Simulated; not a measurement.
CH₄AlF: molecular dynamics (part 1 of 2)

CH₄AlF, computed with UKS PBE/6-31G.

It belongs to a series of runs on one base structure; here: dynamics from the start.

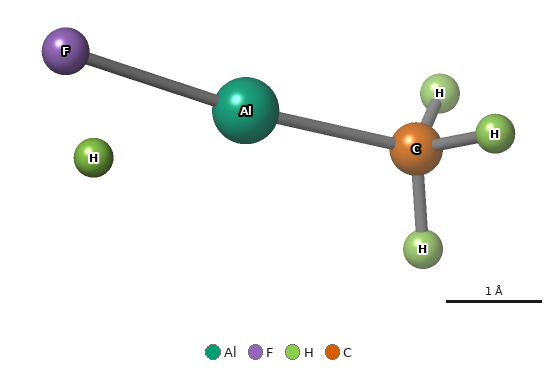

The structure as given in the input (ball-and-stick view, seen at a tilt). Sticks mark near contacts.

Summary

```tsv
quantity	value
outcome	finished
mean temperature over the second half	3803 K
trajectory	150 steps, 75 fs
ensemble	nve
temperature in the input	300.0 K
time step	0.5 fs
potential energy (last step)	−10405.9204 eV
mean-field energy (last step)	−10405.9204 eV
largest force (length of the vector) (last step)	2.514 eV/Å
hardware	1 thread of Arm Neoverse V1, 24 GiB of memory available, shared host
wall time	4.2 min
peak memory	0.1 GiB
```

Notes

So short a trajectory is not equilibrated.

Input file
```yaml
crystal:
  periodic: [false, false, false]
  atoms:
    - { symbol: Al, position_ang: [-0.3928, -0.6425, -0.255] }
    - { symbol: F, position_ang: [-1.4562, -2.3007, -1.0351] }
    - { symbol: H, position_ang: [-0.2911, -2.2832, -1.387] }
    - { symbol: C, position_ang: [0.394, 1.0429, 0.5442] }
    - { symbol: H, position_ang: [0.9551, 0.8426, 1.4668] }
    - { symbol: H, position_ang: [1.1173, 1.5062, -0.1375] }
    - { symbol: H, position_ang: [-0.3264, 1.8348, 0.8037] }
magnetization:
  spin_polarized: true
basis:
  gaussian: { orbitals: "6-31G" }
hamiltonian:
  xc: pbe
md:
  timestep: 0.5
  n_steps: 150
  ensemble: nve
  temperature: 300.0
  initial_velocities: maxwell_boltzmann
  seed: 110307
```

Launch command:
```bash
dft run input.yaml --threads 1 --pin off --max-ram 2048MiB --backend cpu --events-out ev --progress --plain --runs-dir out
```

Output
```
Engine: dft, aarch64-unknown-linux-gnu
Functional definition: PBE
  parameter kappa = 0.804
  parameter beta = 0.06672455060314922
  exchange = pbe_x(kappa = kappa, mu = beta*pi^2/3)
  correlation = pbe_c(beta = beta)
512 factors; integrals over basis functions are off by at most 1.8e-4 eV
mean field evaluation 1: about -10395.7524 eV, gradient 4.3e1 eV
mean field evaluation 2: about -10364.0195 eV, gradient 8.5e1 eV
mean field evaluation 4: about -10403.0206 eV, gradient 1.6e1 eV
mean field evaluation 8: about -10404.4532 eV, gradient 2.6e-1 eV
mean field evaluation 16: about -10404.4541 eV, gradient 8.6e-5 eV
mean field evaluation 32: about -10403.6465 eV, gradient 6.6e0 eV
mean field -10404.45408850 eV, -382.3566353601 hartree, gradient 2.7e-5 eV, S^2 0.000000; 4 other end points of the search recorded, 0 dependent functions left out
the calculation of the forces begins
reference -10404.45412643 eV, -382.3566367540 hartree; 16, 16 occupied and 23, 23 virtual orbitals, 512 factors
md step     0: t =     0.00 fs  T =   300.0 K  F+E_penalty+E_count = -10404.45408850 eV  E_kin = 0.193890 eV  conserved = -10404.26019850 eV  (81 SCF iters)
these checks for a lower state are left out or cut short: starts, cluster_reference, orbital_swaps, neighbouring_geometries, increment
512 factors; integrals over basis functions are off by at most 1.8e-4 eV
mean field -10404.43806913 eV, -382.3560466593 hartree, gradient 1.3e-5 eV, S^2 0.000000; 0 other end points of the search recorded, 0 dependent functions left out
the calculation of the forces begins
reference -10404.43810713 eV, -382.3560480555 hartree; 16, 16 occupied and 23, 23 virtual orbitals, 512 factors
md step     1: t =     0.50 fs  T =   275.6 K  F+E_penalty+E_count = -10404.43806913 eV  E_kin = 0.178102 eV  conserved = -10404.25996754 eV  (30 SCF iters)
[... from here on the SCF iterations and repeated set-up lines of each step are left out, up to the last step ...]
md step     2: t =     1.00 fs  T =   246.4 K  F+E_penalty+E_count = -10404.41877443 eV  E_kin = 0.159219 eV  conserved = -10404.25955507 eV  (30 SCF iters)
md step     3: t =     1.50 fs  T =   222.3 K  F+E_penalty+E_count = -10404.40280436 eV  E_kin = 0.143682 eV  conserved = -10404.25912199 eV  (29 SCF iters)
md step     4: t =     2.00 fs  T =   213.5 K  F+E_penalty+E_count = -10404.39689970 eV  E_kin = 0.138009 eV  conserved = -10404.25889028 eV  (28 SCF iters)
md step     5: t =     2.50 fs  T =   225.3 K  F+E_penalty+E_count = -10404.40460433 eV  E_kin = 0.145597 eV  conserved = -10404.25900742 eV  (27 SCF iters)
md step     6: t =     3.00 fs  T =   254.8 K  F+E_penalty+E_count = -10404.42409873 eV  E_kin = 0.164664 eV  conserved = -10404.25943486 eV  (29 SCF iters)
md step     7: t =     3.50 fs  T =   292.1 K  F+E_penalty+E_count = -10404.44878611 eV  E_kin = 0.188815 eV  conserved = -10404.25997065 eV  (29 SCF iters)
md step     8: t =     4.00 fs  T =   324.8 K  F+E_penalty+E_count = -10404.47029899 eV  E_kin = 0.209912 eV  conserved = -10404.26038673 eV  (28 SCF iters)
md step     9: t =     4.50 fs  T =   342.6 K  F+E_penalty+E_count = -10404.48196074 eV  E_kin = 0.221407 eV  conserved = -10404.26055353 eV  (29 SCF iters)
md step    10: t =     5.00 fs  T =   341.0 K  F+E_penalty+E_count = -10404.48085462 eV  E_kin = 0.220386 eV  conserved = -10404.26046881 eV  (28 SCF iters)
md step    11: t =     5.50 fs  T =   321.5 K  F+E_penalty+E_count = -10404.46799027 eV  E_kin = 0.207779 eV  conserved = -10404.26021171 eV  (28 SCF iters)
md step    12: t =     6.00 fs  T =   289.8 K  F+E_penalty+E_count = -10404.44718120 eV  E_kin = 0.187300 eV  conserved = -10404.25988159 eV  (28 SCF iters)
md step    13: t =     6.50 fs  T =   253.7 K  F+E_penalty+E_count = -10404.42352305 eV  E_kin = 0.163961 eV  conserved = -10404.25956207 eV  (28 SCF iters)
md step    14: t =     7.00 fs  T =   220.9 K  F+E_penalty+E_count = -10404.40205920 eV  E_kin = 0.142751 eV  conserved = -10404.25930858 eV  (28 SCF iters)
md step    15: t =     7.50 fs  T =   197.6 K  F+E_penalty+E_count = -10404.38685108 eV  E_kin = 0.127699 eV  conserved = -10404.25915258 eV  (28 SCF iters)
md step    16: t =     8.00 fs  T =   187.7 K  F+E_penalty+E_count = -10404.38042987 eV  E_kin = 0.121322 eV  conserved = -10404.25910806 eV  (28 SCF iters)
md step    17: t =     8.50 fs  T =   192.4 K  F+E_penalty+E_count = -10404.38354025 eV  E_kin = 0.124363 eV  conserved = -10404.25917708 eV  (28 SCF iters)
md step    18: t =     9.00 fs  T =   210.0 K  F+E_penalty+E_count = -10404.39510303 eV  E_kin = 0.135753 eV  conserved = -10404.25935021 eV  (28 SCF iters)
md step    19: t =     9.50 fs  T =   236.4 K  F+E_penalty+E_count = -10404.41238479 eV  E_kin = 0.152781 eV  conserved = -10404.25960344 eV  (28 SCF iters)
md step    20: t =    10.00 fs  T =   265.4 K  F+E_penalty+E_count = -10404.43142048 eV  E_kin = 0.171528 eV  conserved = -10404.25989199 eV  (27 SCF iters)
md step    21: t =    10.50 fs  T =   290.3 K  F+E_penalty+E_count = -10404.44777071 eV  E_kin = 0.187626 eV  conserved = -10404.26014519 eV  (26 SCF iters)
md step    22: t =    11.00 fs  T =   305.4 K  F+E_penalty+E_count = -10404.45765975 eV  E_kin = 0.197386 eV  conserved = -10404.26027337 eV  (28 SCF iters)
md step    23: t =    11.50 fs  T =   308.2 K  F+E_penalty+E_count = -10404.45936386 eV  E_kin = 0.199169 eV  conserved = -10404.26019488 eV  (28 SCF iters)
md step    24: t =    12.00 fs  T =   301.0 K  F+E_penalty+E_count = -10404.45439828 eV  E_kin = 0.194509 eV  conserved = -10404.25988921 eV  (27 SCF iters)
md step    25: t =    12.50 fs  T =   291.3 K  F+E_penalty+E_count = -10404.44771306 eV  E_kin = 0.188265 eV  conserved = -10404.25944839 eV  (27 SCF iters)
md step    26: t =    13.00 fs  T =   289.5 K  F+E_penalty+E_count = -10404.44618943 eV  E_kin = 0.187118 eV  conserved = -10404.25907157 eV  (28 SCF iters)
md step    27: t =    13.50 fs  T =   304.3 K  F+E_penalty+E_count = -10404.45560307 eV  E_kin = 0.196638 eV  conserved = -10404.25896497 eV  (27 SCF iters)
md step    28: t =    14.00 fs  T =   337.9 K  F+E_penalty+E_count = -10404.47755996 eV  E_kin = 0.218359 eV  conserved = -10404.25920096 eV  (27 SCF iters)
md step    29: t =    14.50 fs  T =   384.9 K  F+E_penalty+E_count = -10404.50842839 eV  E_kin = 0.248766 eV  conserved = -10404.25966228 eV  (26 SCF iters)
md step    30: t =    15.00 fs  T =   434.7 K  F+E_penalty+E_count = -10404.54106497 eV  E_kin = 0.280939 eV  conserved = -10404.26012579 eV  (26 SCF iters)
md step    31: t =    15.50 fs  T =   476.1 K  F+E_penalty+E_count = -10404.56814031 eV  E_kin = 0.307735 eV  conserved = -10404.26040565 eV  (26 SCF iters)
md step    32: t =    16.00 fs  T =   502.2 K  F+E_penalty+E_count = -10404.58500800 eV  E_kin = 0.324575 eV  conserved = -10404.26043278 eV  (27 SCF iters)
md step    33: t =    16.50 fs  T =   511.6 K  F+E_penalty+E_count = -10404.59088276 eV  E_kin = 0.330639 eV  conserved = -10404.26024413 eV  (26 SCF iters)
md step    34: t =    17.00 fs  T =   508.2 K  F+E_penalty+E_count = -10404.58840160 eV  E_kin = 0.328474 eV  conserved = -10404.25992712 eV  (27 SCF iters)
md step    35: t =    17.50 fs  T =   499.4 K  F+E_penalty+E_count = -10404.58234300 eV  E_kin = 0.322771 eV  conserved = -10404.25957158 eV  (26 SCF iters)
md step    36: t =    18.00 fs  T =   493.6 K  F+E_penalty+E_count = -10404.57823315 eV  E_kin = 0.318986 eV  conserved = -10404.25924715 eV  (26 SCF iters)
md step    37: t =    18.50 fs  T =   498.6 K  F+E_penalty+E_count = -10404.58122132 eV  E_kin = 0.322222 eV  conserved = -10404.25899901 eV  (27 SCF iters)
md step    38: t =    19.00 fs  T =   520.6 K  F+E_penalty+E_count = -10404.59531837 eV  E_kin = 0.336465 eV  conserved = -10404.25885290 eV  (27 SCF iters)
md step    39: t =    19.50 fs  T =   563.4 K  F+E_penalty+E_count = -10404.62295062 eV  E_kin = 0.364130 eV  conserved = -10404.25882019 eV  (27 SCF iters)
md step    40: t =    20.00 fs  T =   628.0 K  F+E_penalty+E_count = -10404.66475888 eV  E_kin = 0.405858 eV  conserved = -10404.25890134 eV  (27 SCF iters)
md step    41: t =    20.50 fs  T =   712.5 K  F+E_penalty+E_count = -10404.71959671 eV  E_kin = 0.460511 eV  conserved = -10404.25908537 eV  (27 SCF iters)
md step    42: t =    21.00 fs  T =   812.9 K  F+E_penalty+E_count = -10404.78473246 eV  E_kin = 0.525386 eV  conserved = -10404.25934622 eV  (25 SCF iters)
md step    43: t =    21.50 fs  T =   923.2 K  F+E_penalty+E_count = -10404.85630609 eV  E_kin = 0.596669 eV  conserved = -10404.25963742 eV  (25 SCF iters)
md step    44: t =    22.00 fs  T =  1037.0 K  F+E_penalty+E_count = -10404.93010574 eV  E_kin = 0.670216 eV  conserved = -10404.25989005 eV  (26 SCF iters)
md step    45: t =    22.50 fs  T =  1149.1 K  F+E_penalty+E_count = -10405.00267127 eV  E_kin = 0.742651 eV  conserved = -10404.26002061 eV  (26 SCF iters)
md step    46: t =    23.00 fs  T =  1257.3 K  F+E_penalty+E_count = -10405.07256697 eV  E_kin = 0.812608 eV  conserved = -10404.25995903 eV  (26 SCF iters)
md step    47: t =    23.50 fs  T =  1364.2 K  F+E_penalty+E_count = -10405.14137585 eV  E_kin = 0.881680 eV  conserved = -10404.25969630 eV  (26 SCF iters)
md step    48: t =    24.00 fs  T =  1476.7 K  F+E_penalty+E_count = -10405.21369903 eV  E_kin = 0.954369 eV  conserved = -10404.25932969 eV  (25 SCF iters)
md step    49: t =    24.50 fs  T =  1603.8 K  F+E_penalty+E_count = -10405.29555794 eV  E_kin = 1.036511 eV  conserved = -10404.25904676 eV  (26 SCF iters)
md step    50: t =    25.00 fs  T =  1752.2 K  F+E_penalty+E_count = -10405.39148557 eV  E_kin = 1.132446 eV  conserved = -10404.25904002 eV  (26 SCF iters)
md step    51: t =    25.50 fs  T =  1922.3 K  F+E_penalty+E_count = -10405.50171650 eV  E_kin = 1.242351 eV  conserved = -10404.25936527 eV  (26 SCF iters)
md step    52: t =    26.00 fs  T =  2106.5 K  F+E_penalty+E_count = -10405.62134409 eV  E_kin = 1.361438 eV  conserved = -10404.25990652 eV  (25 SCF iters)
md step    53: t =    26.50 fs  T =  2292.4 K  F+E_penalty+E_count = -10405.74205508 eV  E_kin = 1.481603 eV  conserved = -10404.26045218 eV  (25 SCF iters)
md step    54: t =    27.00 fs  T =  2467.1 K  F+E_penalty+E_count = -10405.85531714 eV  E_kin = 1.594490 eV  conserved = -10404.26082681 eV  (26 SCF iters)
md step    55: t =    27.50 fs  T =  2621.3 K  F+E_penalty+E_count = -10405.95510958 eV  E_kin = 1.694143 eV  conserved = -10404.26096674 eV  (25 SCF iters)
md step    56: t =    28.00 fs  T =  2751.2 K  F+E_penalty+E_count = -10406.03904622 eV  E_kin = 1.778129 eV  conserved = -10404.26091756 eV  (25 SCF iters)
md step    57: t =    28.50 fs  T =  2858.1 K  F+E_penalty+E_count = -10406.10792053 eV  E_kin = 1.847178 eV  conserved = -10404.26074294 eV  (25 SCF iters)
md step    58: t =    29.00 fs  T =  2946.0 K  F+E_penalty+E_count = -10406.16455221 eV  E_kin = 1.904016 eV  conserved = -10404.26053631 eV  (26 SCF iters)
md step    59: t =    29.50 fs  T =  3020.4 K  F+E_penalty+E_count = -10406.21243899 eV  E_kin = 1.952080 eV  conserved = -10404.26035876 eV  (25 SCF iters)
md step    60: t =    30.00 fs  T =  3086.0 K  F+E_penalty+E_count = -10406.25474909 eV  E_kin = 1.994503 eV  conserved = -10404.26024590 eV  (25 SCF iters)
md step    61: t =    30.50 fs  T =  3146.3 K  F+E_penalty+E_count = -10406.29368243 eV  E_kin = 2.033469 eV  conserved = -10404.26021329 eV  (25 SCF iters)
md step    62: t =    31.00 fs  T =  3202.7 K  F+E_penalty+E_count = -10406.33014177 eV  E_kin = 2.069876 eV  conserved = -10404.26026575 eV  (25 SCF iters)
md step    63: t =    31.50 fs  T =  3254.2 K  F+E_penalty+E_count = -10406.36360459 eV  E_kin = 2.103203 eV  conserved = -10404.26040115 eV  (25 SCF iters)
md step    64: t =    32.00 fs  T =  3298.1 K  F+E_penalty+E_count = -10406.39215025 eV  E_kin = 2.131543 eV  conserved = -10404.26060762 eV  (25 SCF iters)
md step    65: t =    32.50 fs  T =  3329.5 K  F+E_penalty+E_count = -10406.41268310 eV  E_kin = 2.151827 eV  conserved = -10404.26085597 eV  (25 SCF iters)
md step    66: t =    33.00 fs  T =  3342.7 K  F+E_penalty+E_count = -10406.42145166 eV  E_kin = 2.160361 eV  conserved = -10404.26109105 eV  (26 SCF iters)
md step    67: t =    33.50 fs  T =  3332.5 K  F+E_penalty+E_count = -10406.41499118 eV  E_kin = 2.153765 eV  conserved = -10404.26122592 eV  (26 SCF iters)
md step    68: t =    34.00 fs  T =  3296.3 K  F+E_penalty+E_count = -10406.39152736 eV  E_kin = 2.130372 eV  conserved = -10404.26115582 eV  (26 SCF iters)
md step    69: t =    34.50 fs  T =  3236.5 K  F+E_penalty+E_count = -10406.35256235 eV  E_kin = 2.091753 eV  conserved = -10404.26080924 eV  (25 SCF iters)
md step    70: t =    35.00 fs  T =  3162.0 K  F+E_penalty+E_count = -10406.30385620 eV  E_kin = 2.043633 eV  conserved = -10404.26022348 eV  (26 SCF iters)
md step    71: t =    35.50 fs  T =  3087.0 K  F+E_penalty+E_count = -10406.25470324 eV  E_kin = 1.995114 eV  conserved = -10404.25958937 eV  (26 SCF iters)
md step    72: t =    36.00 fs  T =  3026.1 K  F+E_penalty+E_count = -10406.21494944 eV  E_kin = 1.955765 eV  conserved = -10404.25918424 eV  (26 SCF iters)
md step    73: t =    36.50 fs  T =  2988.8 K  F+E_penalty+E_count = -10406.19083209 eV  E_kin = 1.931636 eV  conserved = -10404.25919603 eV  (26 SCF iters)
md step    74: t =    37.00 fs  T =  2974.8 K  F+E_penalty+E_count = -10406.18221755 eV  E_kin = 1.922638 eV  conserved = -10404.25957918 eV  (27 SCF iters)
md step    75: t =    37.50 fs  T =  2975.7 K  F+E_penalty+E_count = -10406.18327454 eV  E_kin = 1.923184 eV  conserved = -10404.26009034 eV  (26 SCF iters)
md step    76: t =    38.00 fs  T =  2979.4 K  F+E_penalty+E_count = -10406.18607069 eV  E_kin = 1.925603 eV  conserved = -10404.26046720 eV  (26 SCF iters)
md step    77: t =    38.50 fs  T =  2976.9 K  F+E_penalty+E_count = -10406.18455199 eV  E_kin = 1.923977 eV  conserved = -10404.26057543 eV  (26 SCF iters)
md step    78: t =    39.00 fs  T =  2965.0 K  F+E_penalty+E_count = -10406.17671795 eV  E_kin = 1.916290 eV  conserved = -10404.26042810 eV  (26 SCF iters)
md step    79: t =    39.50 fs  T =  2946.7 K  F+E_penalty+E_count = -10406.16458246 eV  E_kin = 1.904461 eV  conserved = -10404.26012127 eV  (26 SCF iters)
md step    80: t =    40.00 fs  T =  2929.0 K  F+E_penalty+E_count = -10406.15279530 eV  E_kin = 1.893031 eV  conserved = -10404.25976385 eV  (26 SCF iters)
md step    81: t =    40.50 fs  T =  2920.5 K  F+E_penalty+E_count = -10406.14696317 eV  E_kin = 1.887522 eV  conserved = -10404.25944135 eV  (26 SCF iters)
md step    82: t =    41.00 fs  T =  2929.1 K  F+E_penalty+E_count = -10406.15226194 eV  E_kin = 1.893052 eV  conserved = -10404.25920995 eV  (26 SCF iters)
md step    83: t =    41.50 fs  T =  2960.5 K  F+E_penalty+E_count = -10406.17248706 eV  E_kin = 1.913384 eV  conserved = -10404.25910316 eV  (27 SCF iters)
md step    84: t =    42.00 fs  T =  3017.7 K  F+E_penalty+E_count = -10406.20947446 eV  E_kin = 1.950335 eV  conserved = -10404.25913914 eV  (26 SCF iters)
md step    85: t =    42.50 fs  T =  3099.9 K  F+E_penalty+E_count = -10406.26279540 eV  E_kin = 2.003473 eV  conserved = -10404.25932279 eV  (26 SCF iters)
md step    86: t =    43.00 fs  T =  3202.9 K  F+E_penalty+E_count = -10406.32969017 eV  E_kin = 2.070046 eV  conserved = -10404.25964461 eV  (26 SCF iters)
md step    87: t =    43.50 fs  T =  3319.2 K  F+E_penalty+E_count = -10406.40527864 eV  E_kin = 2.145209 eV  conserved = -10404.26006921 eV  (26 SCF iters)
md step    88: t =    44.00 fs  T =  3439.1 K  F+E_penalty+E_count = -10406.48318342 eV  E_kin = 2.222659 eV  conserved = -10404.26052400 eV  (26 SCF iters)
md step    89: t =    44.50 fs  T =  3552.2 K  F+E_penalty+E_count = -10406.55671544 eV  E_kin = 2.295816 eV  conserved = -10404.26089932 eV  (26 SCF iters)
md step    90: t =    45.00 fs  T =  3650.9 K  F+E_penalty+E_count = -10406.62061967 eV  E_kin = 2.359558 eV  conserved = -10404.26106125 eV  (25 SCF iters)
md step    91: t =    45.50 fs  T =  3732.2 K  F+E_penalty+E_count = -10406.67306250 eV  E_kin = 2.412153 eV  conserved = -10404.26090961 eV  (25 SCF iters)
md step    92: t =    46.00 fs  T =  3800.9 K  F+E_penalty+E_count = -10406.71700513 eV  E_kin = 2.456553 eV  conserved = -10404.26045218 eV  (25 SCF iters)
md step    93: t =    46.50 fs  T =  3868.2 K  F+E_penalty+E_count = -10406.75987669 eV  E_kin = 2.500029 eV  conserved = -10404.25984775 eV  (25 SCF iters)
md step    94: t =    47.00 fs  T =  3948.1 K  F+E_penalty+E_count = -10406.81102515 eV  E_kin = 2.551676 eV  conserved = -10404.25934881 eV  (25 SCF iters)
md step    95: t =    47.50 fs  T =  4051.9 K  F+E_penalty+E_count = -10406.87788933 eV  E_kin = 2.618735 eV  conserved = -10404.25915428 eV  (25 SCF iters)
md step    96: t =    48.00 fs  T =  4183.4 K  F+E_penalty+E_count = -10406.96304498 eV  E_kin = 2.703745 eV  conserved = -10404.25930020 eV  (24 SCF iters)
md step    97: t =    48.50 fs  T =  4338.6 K  F+E_penalty+E_count = -10407.06370446 eV  E_kin = 2.804016 eV  conserved = -10404.25968824 eV  (24 SCF iters)
md step    98: t =    49.00 fs  T =  4507.4 K  F+E_penalty+E_count = -10407.17329561 eV  E_kin = 2.913103 eV  conserved = -10404.26019289 eV  (23 SCF iters)
md step    99: t =    49.50 fs  T =  4677.2 K  F+E_penalty+E_count = -10407.28357042 eV  E_kin = 3.022848 eV  conserved = -10404.26072240 eV  (23 SCF iters)
md step   100: t =    50.00 fs  T =  4835.2 K  F+E_penalty+E_count = -10407.38621950 eV  E_kin = 3.125010 eV  conserved = -10404.26120991 eV  (24 SCF iters)
md step   101: t =    50.50 fs  T =  4970.4 K  F+E_penalty+E_count = -10407.47397706 eV  E_kin = 3.212385 eV  conserved = -10404.26159173 eV  (24 SCF iters)
md step   102: t =    51.00 fs  T =  5074.6 K  F+E_penalty+E_count = -10407.54150239 eV  E_kin = 3.279689 eV  conserved = -10404.26181389 eV  (24 SCF iters)
md step   103: t =    51.50 fs  T =  5143.4 K  F+E_penalty+E_count = -10407.58601221 eV  E_kin = 3.324157 eV  conserved = -10404.26185561 eV  (23 SCF iters)
md step   104: t =    52.00 fs  T =  5176.7 K  F+E_penalty+E_count = -10407.60741356 eV  E_kin = 3.345672 eV  conserved = -10404.26174157 eV  (23 SCF iters)
md step   105: t =    52.50 fs  T =  5177.6 K  F+E_penalty+E_count = -10407.60782494 eV  E_kin = 3.346294 eV  conserved = -10404.26153073 eV  (24 SCF iters)
md step   106: t =    53.00 fs  T =  5151.4 K  F+E_penalty+E_count = -10407.59064628 eV  E_kin = 3.329353 eV  conserved = -10404.26129317 eV  (24 SCF iters)
md step   107: t =    53.50 fs  T =  5103.5 K  F+E_penalty+E_count = -10407.55948807 eV  E_kin = 3.298396 eV  conserved = -10404.26109240 eV  (24 SCF iters)
md step   108: t =    54.00 fs  T =  5038.3 K  F+E_penalty+E_count = -10407.51724747 eV  E_kin = 3.256279 eV  conserved = -10404.26096839 eV  (24 SCF iters)
md step   109: t =    54.50 fs  T =  4958.4 K  F+E_penalty+E_count = -10407.46554902 eV  E_kin = 3.204617 eV  conserved = -10404.26093211 eV  (24 SCF iters)
md step   110: t =    55.00 fs  T =  4864.2 K  F+E_penalty+E_count = -10407.40466478 eV  E_kin = 3.143710 eV  conserved = -10404.26095486 eV  (24 SCF iters)
md step   111: t =    55.50 fs  T =  4754.8 K  F+E_penalty+E_count = -10407.33400683 eV  E_kin = 3.073032 eV  conserved = -10404.26097510 eV  (24 SCF iters)
md step   112: t =    56.00 fs  T =  4629.8 K  F+E_penalty+E_count = -10407.25314112 eV  E_kin = 2.992236 eV  conserved = -10404.26090506 eV  (25 SCF iters)
```
